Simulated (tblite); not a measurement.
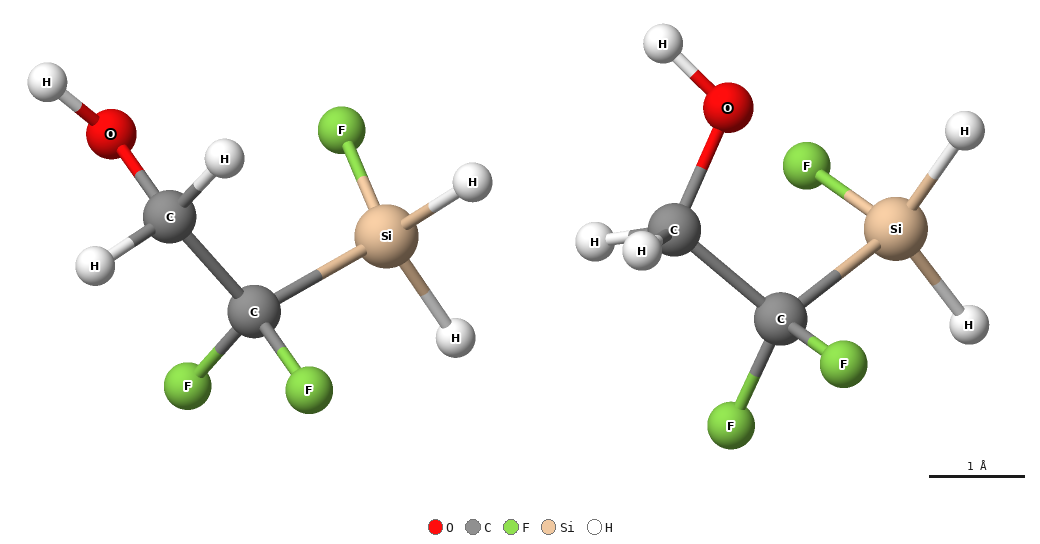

Two geometries of C$_{2}$H$_{5}$F$_{3}$OSi, drawn at one scale. One is the start of a relaxation, the other its converged end. A ball-and-stick model, seen at a tilt.

These are results of GFN2-xTB geometry optimisation, gas phase in tblite, not measurements. 

Q: Which geometry has the lower energy?

A: The right one is the relaxed one. Over 105 geometry steps the energy falls by 13.4 kcal/mol. An H atom moves most after the best rigid fit: 1.46 Å. Largest moves by element: H 1.46 Å, O 1.27 Å, F 0.69 Å, C 0.23 Å, Si 0.16 Å. Near-neighbour distances that change, for instance: O–Si 3.176 → 2.651 Å, C–Si 1.850 → 1.937 Å, F–Si 1.676 → 1.607 Å, H–O 0.996 → 0.963 Å. Bond angles that change, for instance: H–Si–H 107.8° → 117.6°, C–Si–F 114.7° → 105.2°, O–C–C 112.2° → 104.4°. Among other motions, groups turn about C–C by about 90°.

Timing: the GFN2-xTB geometry optimisation behind this (12 atoms in its input) took 0.91 s on one thread of Arm Neoverse N1, with a peak memory of 0.18 GiB. The host was shared with other jobs.
